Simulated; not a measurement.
# Does disorder add resistance in series? Ru(0001) layers with 50 % Rh

Two lengths of the disordered region are known. What area resistance does the third give?

Set-up. Plane waves with PAW datasets at their recommended cutoffs (420 eV for most), Fermi-Dirac smearing; ballistic transmission by layer matching. The area resistance is RA = A (h/2e²)(1/T − 1/N), with T the zone-mean transmission per spin and N the lead's channels, both averaged over a few energies near the Fermi level; for magnets each spin is taken apart, with h/e², and the two conduct in parallel. Lateral cell 2x2, PBE, a fresh random draw for each length.

Results; the value marked ? is to be predicted:

```tsv
length (Å)	channels N	RA (fΩ m²)
4.28	5.440	0.149
12.8	5.480	0.318
21.4	5.500	?
```

**Fit on the rows shown.**

Ohm's law makes RA linear in the length: the slope is (0.318 − 0.149)/(12.8 − 4.28) = 0.0197 fΩ m² per Å, or 20 µΩ cm. Then 0.318 + 0.0197 × 8.56. Predicted: 0.486 fΩ m².

**The withheld run.**

0.427 fΩ m², so the prediction is 14 % too high. The three lengths together give 16 µΩ cm. The two increments are 0.17 and 0.11 fΩ m²; with one draw for each length, their difference can't be told from scatter.

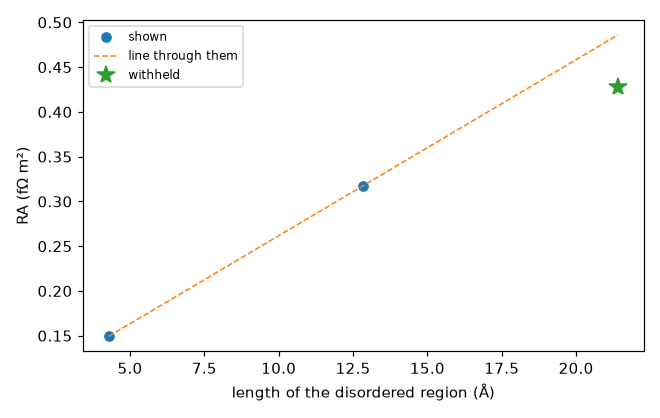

Area resistance against length.

Caveats: The scatterers repeat sideways with the small cell. The slope is a raw one; a model of isotropic scattering puts it 1.07 times the bulk value over these lengths. Atoms sit unrelaxed on the host's lattice, and the pair may not mix at random in practice.

Measured cost of this study's runs, whether or not they are used above (SCF and transmission, PBE, k-mesh 5×5×1, cutoff 420 eV), all on 4 threads of Arm Neoverse V1, shared host:

| formula | atoms | wall time |
| --- | --- | --- |
| Ru11Rh | 48 | 9.3 min |
| Ru13Rh3 | 64 | 18 min |
| Ru3Rh | 80 | 29 min |

[Logs are printed without paths, hosts, clocks, repeated set-up lines and the standing remarks that a program may print on its own settings, such as how far it seeks lower states.]
